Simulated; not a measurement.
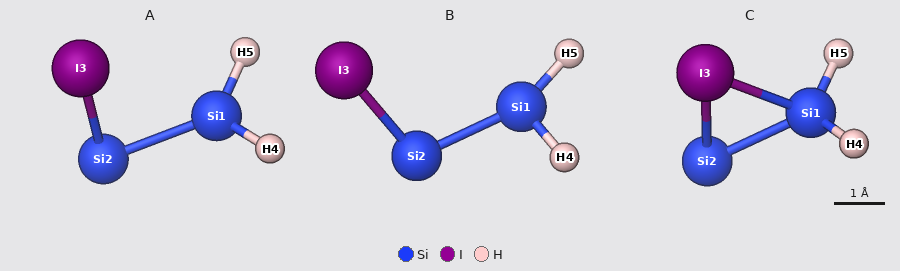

3 geometries from one relaxation of Si$_{2}$H$_{2}$I (charge +1), in shuffled order. The picture is a ball-and-stick view, seen at a tilt.

Level of theory: RKS PBE0-D4/def2-TZVP. Set-up: force threshold 0.005 eV/Å; at most 200 steps.

**Order the frames from highest to lowest energy.**

B, A, C. They are steps 0, 5, 12, at +1.424 eV, +0.579 eV relative to the last. After 12 geometry steps the energy has fallen by 1.424 eV. The largest force component goes from 1.5 to 0.0016 eV/Å. The largest move after the best rigid fit is that of I3, 1.23 Å. Largest moves by element: I 1.23 Å, Si 0.78 Å, H 0.68 Å. Some distances before and after: Si1–I3 3.862 → 2.566 Å, Si2–I3 2.473 → 2.570 Å, Si1–Si2 2.333 → 2.378 Å, Si1–H4 1.473 → 1.478 Å. Among the angles between lasting bonds that change: Si1–Si2–I3 106.9° → 62.3°, Si2–Si1–H5 156.4° → 121.7°, Si2–Si1–H4 100.3° → 121.8°. Groups turn about Si1–Si2 by about 45°. Cost: 38 s on 2 threads of Arm Neoverse V2, on a shared host.
